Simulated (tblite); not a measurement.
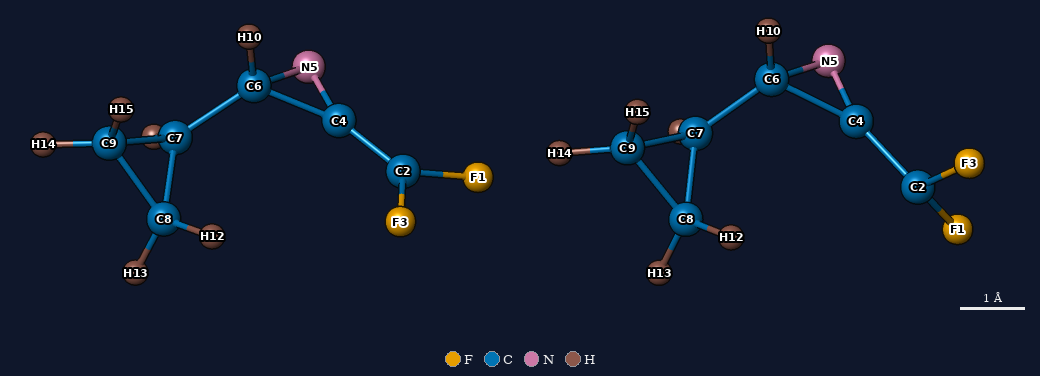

Two geometries of C6H6F2N (multiplicity 2), drawn at one scale. One is the start of a relaxation, the other its converged end. A ball-and-stick model, seen face on.

Level of theory: GFN2-xTB geometry optimisation, gas phase (tblite). 

Which one is relaxed?

The left one is the relaxed one. Over 75 geometry steps the energy falls by 1.147 eV. An F atom moves most after the best rigid fit: 1.20 Å. By element the largest moves are F 1.20 Å, C 0.30 Å, N 0.22 Å, H 0.19 Å. Among the contacts that change: C–C 1.483 → 1.338 Å, C–C 1.519 → 1.465 Å, C–F 1.370 → 1.324 Å, C–H 1.124 → 1.079 Å. Bond angles that change, for instance: F–C–C 114.2° → 125.9°, F–C–C 115.0° → 123.7°, C–C–C 113.6° → 121.4°. The run took 1.4 s on 1 thread of AMD EPYC, on a shared host.
